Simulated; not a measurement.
## GeH2 (model cell, started as rutile): following an unstable mode

Aim: this structure of GeH2 (model cell, started as rutile) is to be tested for unstable modes, and one is followed downhill.

Main program and level: unnamed code; DFT PBEsol, scalar-relativistic, plane waves, PAW.

The structure was built from a prototype and need not be the compound's stable phase.

### Step 1. Set-up

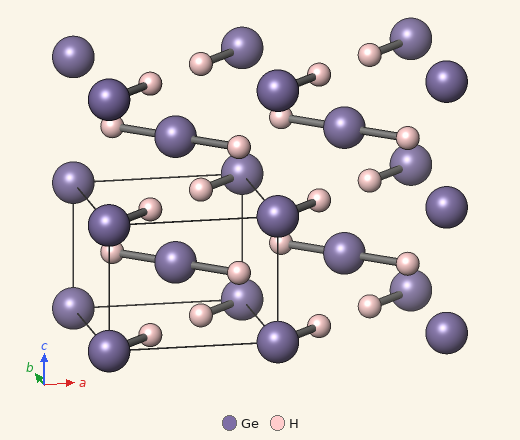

Start, viewed slightly off an axis; germanium purple, hydrogen pink. 2×1×2 cells are drawn. Bonds to atoms that aren't drawn are left out. Some periodic images of atoms are drawn too.

As a file:

```cif
data_structure
_symmetry_space_group_name_H-M 'P 1'
_symmetry_Int_Tables_number 1
_cell_length_a 4.3162
_cell_length_b 4.3162
_cell_length_c 3.2501
_cell_angle_alpha 90.000
_cell_angle_beta 90.000
_cell_angle_gamma 90.000
_cell_volume 60.55
loop_
_atom_site_label
_atom_site_type_symbol
_atom_site_fract_x
_atom_site_fract_y
_atom_site_fract_z
_atom_site_occupancy
Ge1 Ge 0.00000 0.00000 0.00000 1
Ge2 Ge 0.50000 0.50000 0.50000 1
H3 H 0.30963 0.30963 0.00000 1
H4 H 0.69037 0.69037 0.00000 1
H5 H 0.80963 0.19037 0.50000 1
H6 H 0.19037 0.80963 0.50000 1
```

### Step 2. The dispersion

The cell comes from relaxations at this level that are not shown. Stability and thermal properties need the whole zone. Linear response on a 2×2×2 q mesh gives force constants as far as a supercell of that size would.

The input, input.yaml:

```yaml
crystal:
  lattice:
    - [4.3161536403, 0.0, 0.0]
    - [0.0, 4.3161536403, 0.0]
    - [0.0, 0.0, 3.2501309717]
  atoms:
    - { symbol: Ge, position: [0.0, 0.0, 0.0] }
    - { symbol: Ge, position: [0.5, 0.5, 0.5] }
    - { symbol: H, position: [0.3096270202, 0.3096270202, 0.0] }
    - { symbol: H, position: [0.6903729798, 0.6903729798, 0.0] }
    - { symbol: H, position: [0.8096270202, 0.1903729798, 0.5] }
    - { symbol: H, position: [0.1903729798, 0.8096270202, 0.5] }
kpoints:
  mp_grid: { grid: [8, 8, 10] }
hamiltonian:
  xc: pbesol
scf:
  occupations: { method: methfessel_paxton, width: 0.15 }
output:
  eigenvalues: true
phonons:
  method: dfpt
  qmesh: [2, 2, 2]
  temperatures: { t_max: 1000, t_step: 50 }
  qpath:
    path:
      - [[0.0, 0.0, 0.0], [0.0, 0.5, 0.0], [0.5, 0.5, 0.0], [0.0, 0.0, 0.0], [0.0, 0.0, 0.5], [0.0, 0.5, 0.5], [0.5, 0.5, 0.5], [0.0, 0.0, 0.5]]
      - [[0.0, 0.5, 0.0], [0.0, 0.5, 0.5]]
      - [[0.5, 0.5, 0.0], [0.5, 0.5, 0.5]]
    npoints: 10
```

The run is started by

```sh
dft run input.yaml --threads 8 --pin off --max-ram 14336MiB --backend cpu --events-out ev --progress --plain --runs-dir out
```

Numbers of over 12 decimals in the logs are rounded to 6 here.

The program printed:

```text
Warning: phonons: the dynamical matrix that this run interpolates holds no multipole term above the dipole-dipole one, and a site of this crystal is no centre of inversion, so its interpolated transverse optical and acoustic branches and sound speeds can stay off near Gamma, and the density of states and the thermodynamics with them. What a run solves at a wave vector of phonons.qpoints, Gamma apart, where the deck admits one, is free of this, and under fd what a larger phonons.supercell samples
Engine: dft, aarch64-unknown-linux-gnu
Pseudopotentials: kind: paw
Pseudopotential: Ge, paw, valence charge 14, recommended cutoff 420 eV (normal), Ge.paw
Pseudopotential: H, paw, valence charge 1, recommended cutoff 420 eV (normal), H.paw
Functional definition: PBEsol
  exchange = pbesol_x
  correlation = pbesol_c
Crystal: 6 atoms, lattice volume = 60.547 Å³
Basis set: ecut = 420 eV, 1171 PW (Γ), exchange–correlation on 60×60×48 points (8 copies of the dense FFT grid, shifted against one another)
Bands: 22, of which v1, the nominal top of the filled ones, is band 16 counted from 1 (15 counted from 0)
Symmetry: 16 space group operations
k-points: 90 of 640
Non-local potential: Ge, projectors of the file, l = 0: 2, l = 1: 2, l = 2: 3, l = 3: 1
Non-local potential: H, projectors of the file, l = 0: 2, l = 1: 1
PAW form: soft (Blöchl's): semilocal exchange-correlation on the pseudo side does not see the compensation charge
PAW frozen core: Ge, regenerated for the run's functional, and the local potential with it (the file was generated under x = pbe(κ = 0.804, μ = 0.219515), c = pbe(β = 0.066725))
PAW one-centre angular grid: Ge, 590 points (default); XC on 64 Gauss nodes
PAW one-centre angular grid: H, 110 points (default); XC on 64 Gauss nodes
Initial density: superposition of atomic densities (neutral atoms: chi_scale 0, normalization atom), corrected by the library's trained network
Initial wavefunctions: pseudopotential atomic-orbital guess
Functional: x = pbesol(κ = 0.804, μ = 0.123457), c = pbesol(β = 0.046)
SCF iter   1: F=—  HF=-8566.751557 eV  |F-HF|=—  |Δ(HF+E_count)|=         —  Δρ=7.97e-3  dr2=2.96e-2  ethr=1.77e-3  ⟨swp⟩=5.1  Hψ=8043  notcnv=0
preconditioner: auto → Kerker (q_TF=auto, 2.453 Å⁻¹)  [metal: Δε(μ)=0.047 eV  Ē_g=21.867 eV  σ=0.150 eV  W_gap=0.26  n_scr=18 (ndim 8)  ℏωp=27.0 eV  f_vac=0.000  D(μ)=1.41/eV (n_scr^D=6)]
SCF iter   2: F=—  HF=-8566.743470 eV  |F-HF|=—  |Δ(HF+E_count)|=   8.09e-3  S|Δr|=    0.00e0  Δρ=4.20e-3  dr2=8.70e-3  ethr=9.24e-5  ⟨swp⟩=1.0  Hψ=2700  notcnv=0
SCF iter   3: F=—  HF=-8566.740679 eV  |F-HF|=—  |Δ(HF+E_count)|=   2.79e-3  S|Δr|=    0.00e0  Δρ=6.81e-4  dr2=1.49e-4  ethr=2.72e-5  ⟨swp⟩=3.0  Hψ=3361  notcnv=0
SCF iter   4: F=—  HF=-8566.740524 eV  |F-HF|=—  |Δ(HF+E_count)|=   1.55e-4  S|Δr|=    0.00e0  Δρ=3.88e-4  dr2=5.42e-5  ethr=4.67e-7  ⟨swp⟩=2.2  Hψ=3143  notcnv=0
SCF iter   5: F=—  HF=-8566.740564 eV  |F-HF|=—  |Δ(HF+E_count)|=   3.99e-5  S|Δr|=    0.00e0  Δρ=1.68e-4  dr2=1.13e-5  ethr=1.70e-7  ⟨swp⟩=2.0  Hψ=3320  notcnv=0
SCF iter   6: F=—  HF=-8566.740555 eV  |F-HF|=—  |Δ(HF+E_count)|=   9.28e-6  S|Δr|=    0.00e0  Δρ=5.09e-5  dr2=1.46e-6  ethr=3.53e-8  ⟨swp⟩=2.0  Hψ=3251  notcnv=0
SCF iter   7: F=—  HF=-8566.740554 eV  |F-HF|=—  |Δ(HF+E_count)|=   6.74e-7  S|Δr|=    0.00e0  Δρ=5.37e-6  dr2=3.10e-8  ethr=4.58e-9  ⟨swp⟩=2.0  Hψ=3320  notcnv=0
SCF iter   8: F=—  HF=-8566.740554 eV  |F-HF|=—  |Δ(HF+E_count)|=   3.86e-9  S|Δr|=    0.00e0  Δρ=2.04e-6  dr2=1.56e-9  ethr=9.69e-11  ⟨swp⟩=2.0  Hψ=3321  notcnv=0
SCF iter   9: F=—  HF=-8566.740554 eV  |F-HF|=—  |Δ(HF+E_count)|=  6.20e-10  S|Δr|=    0.00e0  Δρ=2.65e-7  dr2=3.22e-11  ethr=4.88e-12  ⟨swp⟩=2.0  Hψ=2918  notcnv=0
SCF iter  10: F=-8566.740554 eV  HF=-8566.740554 eV  |F-HF|=1.82e-12  |Δ(HF+E_count)|=  1.27e-11  S|Δr|=    0.00e0  Δρ=2.48e-8  dr2=3.82e-13  ethr=1.00e-12  ⟨swp⟩=7.4  Hψ=8478  notcnv=0
SCF 1 converged in 10 iterations: F = -8566.740554 eV  dr2 = 3.82e-13
  greatest PAW one-centre occupation: 0.998 electrons in one spin orbital (limit 2), on the Ge atom at site 0 (counted from 0), in its partial waves of l = 2
Initial density: read from a saved state, or passed on in memory by an earlier SCF of this step, an earlier step, the calling program or the single point that the run made first
iter 1 solved again at ethr=1.21e-7 eV; its pass at ethr=3.10e-3 eV (dr2=3.86e-5 eV) is discarded
SCF iter   1: F=—  HF=-8566.740554 eV  |F-HF|=—  |Δ(HF+E_count)|=         —  Δρ=3.32e-7  dr2=5.64e-11  ethr=1.21e-7  ⟨swp⟩=2.9  Hψ=12697  notcnv=0
eigensolver tolerance schedule: the retry pair's looser diagonalisation over-reported the residual by 683943.40 of it (diagonalisation noise at an unbounded share of the residual, at the tolerance the schedule requests for it); recorded, not acted on — ethr = c·dr2/N_el stays at c = 1.0e-1
preconditioner: auto → Kerker (q_TF=auto, 2.453 Å⁻¹)  [metal: Δε(μ)=0.062 eV  Ē_g=21.840 eV  σ=0.150 eV  W_gap=0.34  n_scr=18 (ndim 8)  ℏωp=27.0 eV  f_vac=0.000  D(μ)=1.35/eV (n_scr^D=6)]
SCF iter   2: F=—  HF=-8566.740554 eV  |F-HF|=—  |Δ(HF+E_count)|=   1.20e-7  S|Δr|=    0.00e0  Δρ=2.88e-7  dr2=3.19e-11  ethr=1.00e-12  ⟨swp⟩=3.1  Hψ=4679  notcnv=0
SCF iter   3: F=—  HF=-8566.740554 eV  |F-HF|=—  |Δ(HF+E_count)|=  4.91e-11  S|Δr|=    0.00e0  Δρ=1.48e-7  dr2=9.69e-12  ethr=1.00e-12  ⟨swp⟩=1.9  Hψ=4951  notcnv=0
SCF iter   4: F=-8566.740554 eV  HF=-8566.740554 eV  |F-HF|=5.46e-12  |Δ(HF+E_count)|=  1.09e-11  S|Δr|=    0.00e0  Δρ=7.08e-8  dr2=2.67e-12  ethr=1.00e-12  ⟨swp⟩=2.0  Hψ=3777  notcnv=0
SCF 2 converged in 4 iterations: F = -8566.740554 eV  dr2 = 2.67e-12
  greatest PAW one-centre occupation: 0.998 electrons in one spin orbital (limit 2), on the Ge atom at site 1 (counted from 0), in its partial waves of l = 2
phonons: the bands overlap, so this run is a metal and interpolates without the dipole-dipole term. If the crystal is really an insulator or semiconductor, its LO-TO splitting is missing
NSCF: frozen V_eff on 90 k-points
NSCF: frozen V_eff on 204 k-points
DFPT response loops at q = (0, 0, 0) (fractional): preconditioner auto → Kerker (q_TF=auto, 2.453 Å⁻¹) (partly filled bands, converged f_vac=0.000); β = 1.00, the filter's whole step (`scf.mixing.beta` (0.50) is not read by the response loops under this deck's `scf.mixing.preconditioner`; to damp them name `kerker` or `kerker_dos`, under which they read `scf.mixing.beta`, and type it under 1.00, their step now; both keys bind the ground state too); Broyden in place of MSR1
NSCF: frozen V_eff on 408 k-points
DFPT response loops at q = (0, 0, -0.5) (fractional): mixed as the last ones told, above
NSCF: frozen V_eff on 408 k-points
DFPT response loops at q = (0, -0.5, 0) (fractional): mixed as the last ones told, above
NSCF: frozen V_eff on 408 k-points
DFPT response loops at q = (0, -0.5, -0.5) (fractional): mixed as the last ones told, above
NSCF: frozen V_eff on 408 k-points
DFPT response loops at q = (-0.5, -0.5, 0) (fractional): mixed as the last ones told, above
NSCF: frozen V_eff on 408 k-points
DFPT response loops at q = (-0.5, -0.5, -0.5) (fractional): mixed as the last ones told, above
SCF converged after 10 iterations
Stability not checked: this state was not tested for a lower state beside it, because cold or Methfessel-Paxton smearing, or corrected tetrahedra, fill the levels in a way that the test cannot read (fill_not_monotonic; see scf.lower_state_search)
Free energy (F): -8566.740554 eV
Harris-Foulkes:  -8566.740554 eV  (|F-HF|=1.82e-12)
Internal energy: -8566.739779 eV  (E = F + TS)
E sigma→0 (E₀):  -8566.740360 eV
Entropy (-TS):   -0.000775 eV (-0.129 meV/atom)
Fermi energy:    7.140968 eV
--- Per-component energies (eV) ---
  E_band       = -346.082914
  E_kinetic    = 271.396179
  E_local      = -4920.341938  (includes V_loc(G=0)·N_el)
  E_nonlocal   = 838.221638
  E_hartree    = 2125.827608
  E_xc         = -184.217509
  E_vxc        = -173.844619  (∫ρ·V_xc dr)
  E_paw        = -3951.527377  (= ΣΔE_a)
  E_vpaw       = -613.166150  (= ΣTr[D̂ρ^β])
  E_aug_tail   = -0.003212  (compensation charges beyond the density's cutoff)
  E_ewald      = -2747.931040
  E_core_change = 1.835872  (= ΣΔE_core)
  E_smearing   = -0.000775  (= −TS)
  E_closure    = 0.000000  (closes the sum)
  Σ components = -8566.740554   (vs F -8566.740554, Δ=0.00e0)
--- Band table (eV; the first three rows and the last of 90) ---
  k-point 0: bands = [... 12 lower, 1.0863, 1.0863, 5.4195, 8.5799, 9.0323, 9.8880, 9.8880, 12.3198, ... 2 higher]
  k-point 1: bands = [... 12 lower, 1.2048, 1.2048, 4.4086, 9.1704, 9.2129, 9.9352, 9.9352, 10.6166, ... 2 higher]
  k-point 2: bands = [... 12 lower, 1.5470, 1.5470, 2.6241, 8.4250, 9.5849, 9.8609, 9.8609, 10.1129, ... 2 higher]
  k-point 89: bands = [... 12 lower, 1.2300, 1.2300, 1.7669, 1.7669, 5.5296, 5.5296, 13.9744, 13.9744, ... 2 higher]
--- Phonons (Γ-DFPT): 4 representative perturbations + reference (Σ response iterations 15) ---
  ASR residual: 1.188e-5 → 0.000e0 eV/Å²; symmetrization residual: 2.792e-7 eV/Å²
  ASR residual per site (eV/Å²): 1.19e-5 1.19e-5 3.40e-6 3.40e-6 3.40e-6 3.40e-6
  Γ frequencies (cm⁻¹): -553.27 -395.54 0.00 0.00 0.00 95.89 175.40 175.40 296.63 355.77 355.77 558.85 558.85 607.97 607.97 722.24 881.82 1121.42
--- Phonons (arbitrary-q DFPT): 6 irreducible q on the 2×2×2 mesh ---
  q = [0.0000, 0.0000, 0.0000] (star 1, of the zone-centre solve; hermiticity 1.15e-7, symmetrization 3.24e-12): -553.27 -395.54 -0.00 -0.00 0.00 95.89 175.40 175.40 296.63 355.77 355.77 558.85 558.85 607.97 607.97 722.24 881.82 1121.42
  q = [0.0000, 0.0000, -0.5000] (star 1, 4 solved perturbations in 660 linear systems a pass and spin channel, the states on 204 of 640 k-point pairs; hermiticity 5.77e-8, symmetrization 1.09e-12): -828.53 -828.53 80.52 80.52 108.16 108.16 173.81 173.81 308.02 308.02 365.11 365.11 527.94 527.94 673.22 673.22 979.75 979.75
  q = [0.0000, -0.5000, 0.0000] (star 2, 6 solved perturbations on 204 of 640 k-point pairs; hermiticity 1.29e-7, symmetrization 5.29e-13): -329.54 -329.54 41.99 41.99 99.83 99.83 106.50 106.50 394.93 394.93 531.85 531.85 616.22 616.22 672.61 672.61 944.91 944.91
  q = [0.0000, -0.5000, -0.5000] (star 2, 6 solved perturbations on 204 of 640 k-point pairs; hermiticity 3.90e-8, symmetrization 7.09e-14): -675.59 -675.59 10.90 10.90 93.24 93.24 179.52 179.52 374.44 374.44 483.49 483.49 555.00 555.00 729.10 729.10 1009.57 1009.57
  q = [-0.5000, -0.5000, 0.0000] (star 1, 4 solved perturbations in 660 linear systems a pass and spin channel, the states on 204 of 640 k-point pairs; hermiticity 4.12e-8, symmetrization 1.21e-12): -450.78 -450.78 -136.08 -136.08 53.97 53.97 62.18 62.18 190.35 190.35 490.07 490.07 553.72 553.72 574.70 574.70 980.04 980.04
  q = [-0.5000, -0.5000, -0.5000] (star 1, 4 solved perturbations in 660 linear systems a pass and spin channel, the states on 204 of 640 k-point pairs; hermiticity 3.36e-8, symmetrization 8.91e-13): -785.88 -785.88 68.41 68.41 114.43 114.43 175.21 175.21 351.14 351.14 493.57 493.57 574.14 574.14 607.81 607.81 965.70 965.70
  sum rule: each row above includes the acoustic sum rule's correction from the zone centre's row sums; it moved no ω² by more than (0.98 cm⁻¹)²
  mesh force constants: q→R imaginary residual 2.86e-17; ASR residual 1.188e-5 → 0.000e0 eV/Å²; symmetrization residual 2.220e-15 eV/Å²
  interpolated dispersion: 93 rows × 18 modes
  density of states and harmonic sums: on the 14×14×20 q-mesh, interpolated from the force constants of a 2×2×2 supercell (no non-analytic term)
  largest difference from the sums on the solved wave vectors: F 5.10e-2 eV, S 5.99e-5 and C_V 3.73e-5 eV/K
  zero-point energy: 0.396150 eV/cell   skipped modes (ω ≤ 0): 998, of them read as no rigid motion or as one in doubt: 995 (2.485e0 modes/cell left out, lowest -828.53 cm⁻¹)   left out of the sums: 1.38e-1 of the cell's modes: C_V's classical limit lies that fraction below 3 k_B per atom; for a crystal, a wire or a layer, F and S can be off by more, and a phonons.interpolated_qmesh denser along its periods is the remedy for the sampling
```

The job ended after 88 s (8 threads of Arm Neoverse V2, shared host; peak memory 1 GiB; 11 min of CPU time).

Numbers from this step:

| Quantity | Value |
| --- | --- |
| volume per atom | 10.09 Å³ |
| gap on the k-mesh | 0 eV |
| sum-rule residual before enforcement | 1.19e-5 eV/Å² |
| lowest frequency on the path | -828.5 cm⁻¹ |
| point group | 4/mmm |
| highest frequency on the path or at a solved wavevector | 1121 cm⁻¹ |
| highest optical mode at the zone centre (no LO-TO term) | 1121 cm⁻¹ |
| lowest optical zone-centre mode | -553.3 cm⁻¹ |
| lowest mode on the q mesh (acoustic modes at Γ apart) | -828.5 cm⁻¹ |

Frequencies (cm⁻¹) solved at each irreducible wavevector; negative means imaginary. Frequencies by wavevector, by row:

```
q in reciprocal lattice units  star  mode 1  mode 2  mode 3  mode 4  mode 16  mode 17  mode 18
                        0 0 0     1  -553.3  -395.5       0       0    722.2    881.8     1121
                     0 0 -0.5     1  -828.5  -828.5    80.5    80.5    673.2    979.8    979.8
                     0 -0.5 0     2  -329.5  -329.5      42      42    672.6    944.9    944.9
                  0 -0.5 -0.5     2  -675.6  -675.6    10.9    10.9    729.1     1010     1010
                  -0.5 -0.5 0     1  -450.8  -450.8  -136.1  -136.1    574.7      980      980
               -0.5 -0.5 -0.5     1  -785.9  -785.9    68.4    68.4    607.8    965.7    965.7
```

Interpolated from a 2×2×2 q mesh, rough between the solved points. The phonon branches at the labelled points (cm⁻¹):

```
    point  branch 1  branch 2  branch 3  branch 4  branch 15  branch 16  branch 17  branch 18
        Γ      -553      -396         0         0        608        722        882       1121
        X      -330      -330        42        42        673        673        945        945
        M      -451      -451      -136      -136        575        575        980        980
        Γ      -553      -396         0         0        608        722        882       1121
        Z      -828      -828        80        80        673        673        980        980
        R      -676      -676        11        11        729        729       1010       1010
        A      -786      -786        68        68        608        608        966        966
        Z      -828      -828        80        80        673        673        980        980
jump to X      -330      -330        42        42        673        673        945        945
        R      -676      -676        11        11        729        729       1010       1010
jump to M      -451      -451      -136      -136        575        575        980        980
        A      -786      -786        68        68        608        608        966        966
```

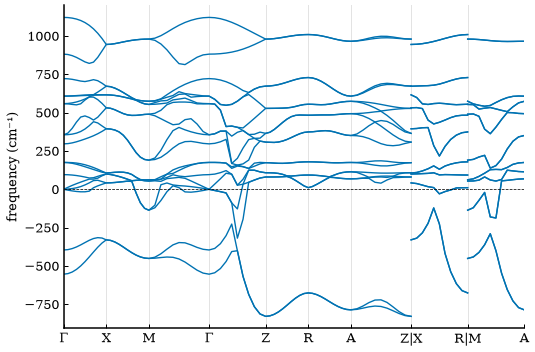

Phonon branches along the path.

Symmetry leaves 6 wavevectors to solve. The lowest mode among them, the acoustic zeros apart, lies at q = (0, 0, -0.5) and is imaginary, 828.5i cm⁻¹, so the energy falls along it.

### Step 3. The mode frozen in, largest atomic shift 0 Å

The mode followed lies at q = (-0.5, -0.5, -0.5) with frequency 785.9i cm⁻¹ and is 2-fold degenerate, one of the unstable modes though not the softest. At small amplitude the distorted cell has space group no. 122 by a symmetry search on the positions. The undistorted cell that holds it gives the zero of energy on the same k mesh.

System of this step: GeH2 (model cell, started as rutile). Symmetry: P4_2/mnm, No. 136, tetragonal system. Conventional cell: a = 4.316 Å, b = 4.316 Å, c = 3.250 Å, α = 90.00°, β = 90.00°, γ = 90.00°. Nearest to Ge lie 2 H at 1.89 Å. Nearest to H lie 1 Ge at 1.89 Å. Farther neighbours are not listed.

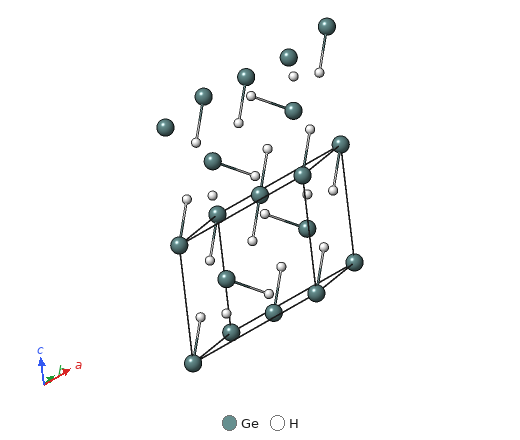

The cell of this step (germanium teal, hydrogen white). Bonds to atoms that aren't drawn are left out. 1×1×2 cells are drawn. Some periodic images of atoms are drawn too.

The input, input.yaml:

```yaml
crystal:
  lattice:
    - [4.3161536403, 0.0, 3.2501309717]
    - [4.3161536403, 0.0, -3.2501309717]
    - [0.0, 4.3161536403, 3.2501309717]
  atoms:
    - { symbol: Ge, position: [0.0, 0.0, 0.0] }
    - { symbol: Ge, position: [0.5, 0.5, 0.0] }
    - { symbol: Ge, position: [0.25, 0.25, 0.5] }
    - { symbol: Ge, position: [0.75, 0.75, 0.5] }
    - { symbol: H, position: [0.0, 0.3096270202, 0.3096270202] }
    - { symbol: H, position: [0.5, 0.8096270202, 0.3096270202] }
    - { symbol: H, position: [0.0, 0.6903729798, 0.6903729798] }
    - { symbol: H, position: [0.5, 0.1903729798, 0.6903729798] }
    - { symbol: H, position: [0.5596270202, 0.25, 0.1903729798] }
    - { symbol: H, position: [0.0596270202, 0.75, 0.1903729798] }
    - { symbol: H, position: [0.9403729798, 0.25, 0.8096270202] }
    - { symbol: H, position: [0.4403729798, 0.75, 0.8096270202] }
kpoints:
  mp_grid: { grid: [8, 8, 8] }
hamiltonian:
  xc: pbesol
scf:
  occupations: { method: methfessel_paxton, width: 0.15 }
output:
  forces: true
  stress: true
  eigenvalues: true
```

The program printed:

```text
[...]
Crystal: 12 atoms, lattice volume = 121.095 Å³
Basis set: ecut = 420 eV, 2323 PW (Γ), exchange–correlation on 80×80×80 points (8 copies of the dense FFT grid, shifted against one another)
Bands: 44, of which v1, the nominal top of the filled ones, is band 32 counted from 1 (31 counted from 0)
Symmetry: 32 space group operations
[...]
k-points: 59 of 512
[...]
k-point 0: bands = [... 28 lower, 1.7693, 1.7693, 5.4231, 5.5293, 5.5293, 8.5848, 9.0314, 9.8899, ... 8 higher]
  k-point 1: bands = [... 28 lower, 2.5985, 2.5985, 5.2055, 5.7573, 5.7573, 8.6880, 9.1602, 9.3492, ... 8 higher]
  k-point 2: bands = [... 28 lower, 3.8301, 3.8301, 4.6870, 6.3698, 6.3698, 7.8389, 8.9924, 9.8035, ... 8 higher]
  k-point 58: bands = [... 28 lower, 3.0895, 3.0895, 7.5194, 7.5194, 9.3845, 9.3845, 10.4798, 10.4798, ... 8 higher]
[key lines of the parts left out:]
SCF converged after 8 iterations
Free energy (F): -17133.496324 eV
Fermi energy:    7.162601 eV
P = ⅓ Tr σ = 0.1117 GPa (1.117 kbar)
```

Wall time 2.1 s (8 threads); peak memory 0.68 GiB.

Numbers from this step:

```yaml
pressure: 0.1117 GPa
energy_from_the_undistorted_cell: 0 meV/atom
```

The run ends at a pressure of 0.11 GPa, with forces up to 0.015 eV/Å.

(Continued in part 2 of 2.)

[Logs are printed without paths, hosts, clocks, repeated set-up lines and the standing remarks that a program may print on its own settings, such as how far it seeks lower states.]

[Hosts, paths, dates, database ids (printed as entryN), source tags and the programs' standing remarks are cut or masked in the printed files.]
